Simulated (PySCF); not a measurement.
**COS: single-point calculation**

The run: single-point calculation of COS. Method and program: RPA (PBE)/def2-TZVP, RKS (PySCF 2.14.0).

The geometry comes from this level: GFN2-xTB.

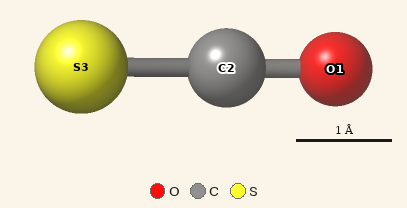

The input geometry (ball-and-stick view, seen on its broad side; atoms are numbered from 1 in the order of the input). Bond lengths as drawn: C–O 1.15 Å and C–S 1.54 Å.

Input (run.py):
```python
from pyscf import gto, dft
from pyscf.gw.rpa import RPA

mol = gto.Mole()
mol.atom = [
    ('O', (0.917690, 0.682680, 0.579560)),
    ('C', (0.092740, 0.066300, 0.058350)),
    ('S', (-1.010430, -0.748980, -0.637910)),
]
mol.max_memory = 1860
mol.verbose = 3
mol.basis = 'def2-tzvp'
mol.build()

calc0 = dft.RKS(mol, xc='pbe')
calc0.conv_tol = 1e-10
calc0.grids.level = 5
calc0.kernel()
if not calc0.converged:
    calc0 = calc0.newton().run(calc0.mo_coeff, calc0.mo_occ)

rpa = RPA(calc0, frozen=7)
rpa.kernel()
e_exx = calc0.to_hf().energy_tot(calc0.make_rdm1())
e_final = e_exx + rpa.e_corr
print('E(%s) = %.9f' % ('PBE', e_final))
```

Launch command:
```bash
OMP_NUM_THREADS=1 python run.py
```

What the program printed:
```
converged SCF energy = -511.316683974695
E(RPA) = -511.135807948572  E_corr = -0.832083764643732  E_hf = -510.303724183928
E(PBE) = -511.134154502
```

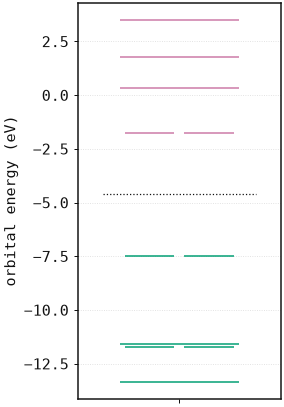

Orbital energies near the frontier (SCF reference); the dotted line parts filled from empty levels, and levels within 0.02 eV of each other stand side by side. Highest filled −7.47 eV, lowest empty −1.75 eV, 5.72 eV apart.

Results in brief:

```tsv
quantity	value
outcome	converged
total energy	−511.134155 hartree
SCF energy	−511.316684 hartree
correlation energy	−0.832084 hartree
basis functions	99
HOMO of the SCF reference	−7.47 eV
LUMO of the SCF reference	−1.75 eV
hardware	1 thread of Arm Neoverse V1, 24 GiB of memory available, shared host
wall time	11 s
peak memory	0.48 GiB
```
